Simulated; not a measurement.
Input

```
crystal:
  periodic: [false, false, false]
  atoms:
    - {symbol: C, position_ang: [-0.648072, -0.627006, -1.160234]}
    - {symbol: Al, position_ang: [0.390807, -0.124878, 0.391341]}
    - {symbol: O, position_ang: [0.116973, 1.402060, 1.099893]}
    - {symbol: O, position_ang: [1.535125, -1.236541, 0.993518]}
    - {symbol: H, position_ang: [-0.023407, -1.112853, -1.927504]}
    - {symbol: H, position_ang: [-1.151169, 0.237844, -1.620313]}
    - {symbol: H, position_ang: [2.116327, -1.155139, 1.752232]}
    - {symbol: H, position_ang: [0.534656, 1.790718, 1.871133]}
    - {symbol: H, position_ang: [-1.430830, -1.355055, -0.885846]}
basis:
  gaussian:
    orbitals: def2-TZVPD
hamiltonian:
  xc: {name: PBE0}
output:
  forces: true
  orbitals: {seedname: orbitals}
```

Command:

```sh
dft run input.yaml --threads 2 --pin off --max-ram 4350MiB --events-out events.jsonl --progress --plain --runs-dir runs
```

Geometry: r2SCAN-D4/def2-SVP.

These are results of isolated molecule in a Gaussian basis; Kohn-Sham density functional theory, functional PBE0, not measurements.

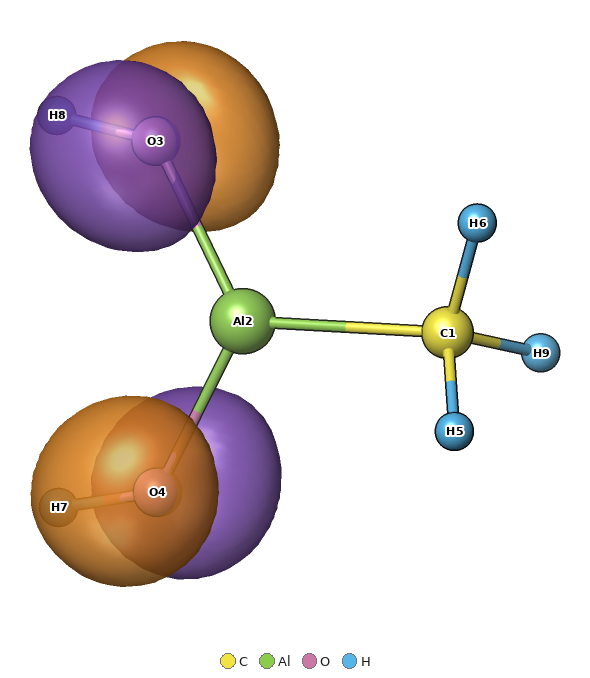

CH$_{5}$AlO$_{2}$ (SMILES [CH3][Al]([OH])[OH]). The HOMO−1 at ±0.15 Å⁻³ᐟ² (orange and purple are the two phases), seen at a tilt.

Question: Where does this orbital lie, and at what energy?

Answer: By Hirshfeld shares it lies mainly on O4 (about 45 %) and O3 (about 40 %); largely a combination of lone pairs on O4 and O3. Its energy is −8.90 eV.

Time and hardware: the run behind this (9 atoms in its input) needed 5.4 s of wall time on 2 threads of Arm Neoverse V1. The host was shared with other jobs. The program was a development build.
